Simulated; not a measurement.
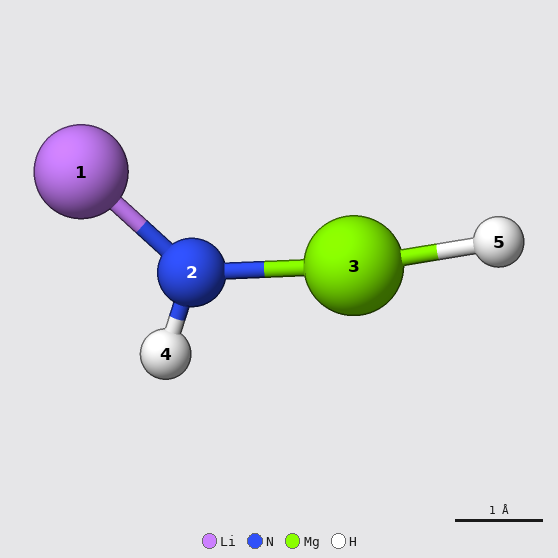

The atoms are numbered. Computed geometry: PBE0-D4/def2-TZVP optimisation. No frequency run is at hand to confirm it as a minimum.

Estimate the angles Li1–N2–Mg3, Li1–N2–H4, Mg3–N2–H4, N2–Mg3–H5.

| angle | degrees |
| --- | --- |
| Li1–N2–Mg3 | 134.2 |
| Li1–N2–H4 | 114.7 |
| Mg3–N2–H4 | 111.1 |
| N2–Mg3–H5 | 173.0 |

Time and hardware: the PBE0-D4/def2-TZVP run behind this (5 atoms in its input) took 6.5 s of wall time on 2 threads of Arm Neoverse V1. The host was shared with other jobs. The program was a development build.
